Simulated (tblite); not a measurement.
CoCl2 (charge −1): geometry relaxation

The run: geometry relaxation of CoCl2, charge −1, multiplicity 3. Method and program: GFN2-xTB geometry optimisation, gas phase (tblite 0.8.0).

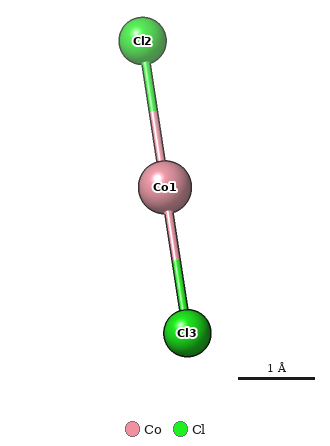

*The starting structure (ball-and-stick view, seen at an oblique angle; atoms are numbered from 1 in the order of the input). Sticks mark near contacts.*

Bond lengths as drawn: Cl–Co 2.09 Å.

### Input
```
{"job": {"kind": "relax", "xc": "GFN2-xTB", "basis": "xTB"}, "charge": -1, "multiplicity": 3}
Co     0.028300    -0.009800    -0.013600
Cl    -0.039200    -0.004800     2.070600
Cl     0.056900     0.004500    -2.107200
```

The first line tells a small driver script what to run in tblite; the rest is the geometry in Å.

Run on 1 CPU thread, shared host.

Launched with:
```bash
OMP_NUM_THREADS=1 python <driver script> task.json out
```

### What the program printed
```
step      E/eV     max force
  0    -354.57333    0.356
  1    -354.57630    0.311
  2    -354.58609    0.069
  3    -354.58626    0.039
  4    -354.58630    0.025
  5    -354.58633    0.013
  6    -354.58633    0.014
  7    -354.58638    0.018
  8    -354.58641    0.016
  9    -354.58643    0.007
```

### Trajectory as extended XYZ (Å, eV, eV/Å), 10 frames, from step=0 to step=9
```
3
Properties=species:S:1:pos:R:3:forces:R:3 step=0 energy=-354.57333
Co    0.0283   -0.0098   -0.0136   -0.0190   0.0100  -0.0540
Cl   -0.0392   -0.0048    2.0706    0.0170  -0.0040  -0.3010
Cl    0.0569    0.0045   -2.1072    0.0020  -0.0060   0.3560
3
Properties=species:S:1:pos:R:3:forces:R:3 step=1 energy=-354.57630
Co    0.0281   -0.0097   -0.0144   -0.0180   0.0090  -0.0410
Cl   -0.0390   -0.0049    2.0663    0.0160  -0.0040  -0.2710
Cl    0.0569    0.0044   -2.1022    0.0020  -0.0050   0.3110
3
Properties=species:S:1:pos:R:3:forces:R:3 step=2 energy=-354.58609
Co    0.0258   -0.0085   -0.0194   -0.0140   0.0060   0.0670
Cl   -0.0371   -0.0053    2.0331    0.0060  -0.0030  -0.0070
Cl    0.0572    0.0037   -2.0639    0.0070  -0.0030  -0.0610
3
Properties=species:S:1:pos:R:3:forces:R:3 step=3 energy=-354.58626
Co    0.0259   -0.0085   -0.0181   -0.0130   0.0060   0.0360
Cl   -0.0372   -0.0053    2.0358    0.0070  -0.0030  -0.0240
Cl    0.0573    0.0037   -2.0680    0.0060  -0.0030  -0.0120
3
Properties=species:S:1:pos:R:3:forces:R:3 step=4 energy=-354.58630
Co    0.0256   -0.0084   -0.0174   -0.0130   0.0060   0.0200
Cl   -0.0370   -0.0054    2.0354    0.0070  -0.0030  -0.0160
Cl    0.0574    0.0037   -2.0682    0.0060  -0.0030  -0.0050
3
Properties=species:S:1:pos:R:3:forces:R:3 step=5 energy=-354.58633
Co    0.0250   -0.0082   -0.0163   -0.0110   0.0060  -0.0050
Cl   -0.0367   -0.0055    2.0342    0.0060  -0.0030   0.0030
Cl    0.0577    0.0035   -2.0681    0.0060  -0.0030   0.0020
3
Properties=species:S:1:pos:R:3:forces:R:3 step=6 energy=-354.58633
Co    0.0248   -0.0080   -0.0163   -0.0110   0.0060  -0.0070
Cl   -0.0366   -0.0056    2.0341    0.0050  -0.0030   0.0050
Cl    0.0578    0.0035   -2.0681    0.0060  -0.0030   0.0020
3
Properties=species:S:1:pos:R:3:forces:R:3 step=7 energy=-354.58638
Co    0.0213   -0.0064   -0.0159   -0.0070   0.0040  -0.0160
Cl   -0.0349   -0.0064    2.0333    0.0030  -0.0020   0.0160
Cl    0.0595    0.0026   -2.0676    0.0040  -0.0020   0.0000
3
Properties=species:S:1:pos:R:3:forces:R:3 step=8 energy=-354.58641
Co    0.0179   -0.0047   -0.0160   -0.0030   0.0020  -0.0160
Cl   -0.0332   -0.0073    2.0333    0.0010  -0.0010   0.0160
Cl    0.0612    0.0018   -2.0675    0.0020  -0.0010   0.0000
3
Properties=species:S:1:pos:R:3:forces:R:3 step=9 energy=-354.58643
Co    0.0153   -0.0034   -0.0164    0.0000   0.0000  -0.0070
Cl   -0.0318   -0.0079    2.0340    0.0000   0.0000   0.0070
Cl    0.0625    0.0011   -2.0678    0.0000   0.0000   0.0000
```

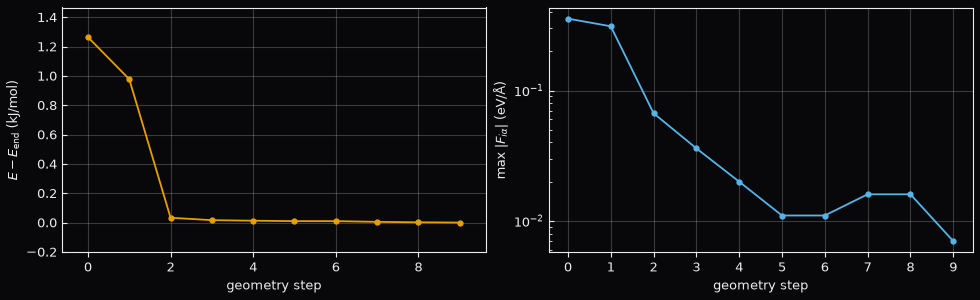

*Progress of the relaxation, step by step (steps are counted from 0).*

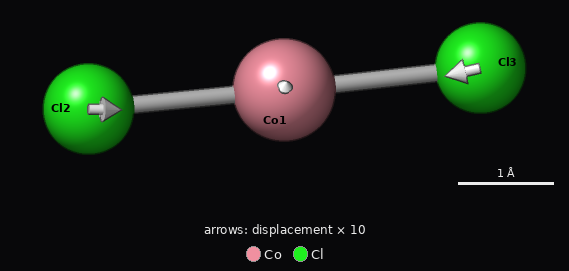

*The starting structure with the displacements as white arrows, magnified 10 times (ball-and-stick view, seen at a tilt). The two geometries are laid on each other by the best rigid fit.*

The largest move after the best rigid fit is that of Cl3, 0.040 Å. Largest moves by element: Cl 0.040 Å, Co 0.015 Å. Distances before and after: Co1–Cl2 2.085 → 2.051 Å. After 9 geometry steps the energy has fallen by 1.26 kJ/mol. The largest force component goes from 0.36 to 0.007 eV/Å. (Atoms are counted from 1 in the order of the input.)

### Key numbers

```csv
quantity,value
outcome,converged
total energy,−354.5864 eV
peak memory,0.36 GiB
```

The GFN2-xTB geometry optimisation behind this (3 atoms in its input) took 0.04 s on one thread of Arm Neoverse N1. The machine was shared with other jobs, which can slow a run.
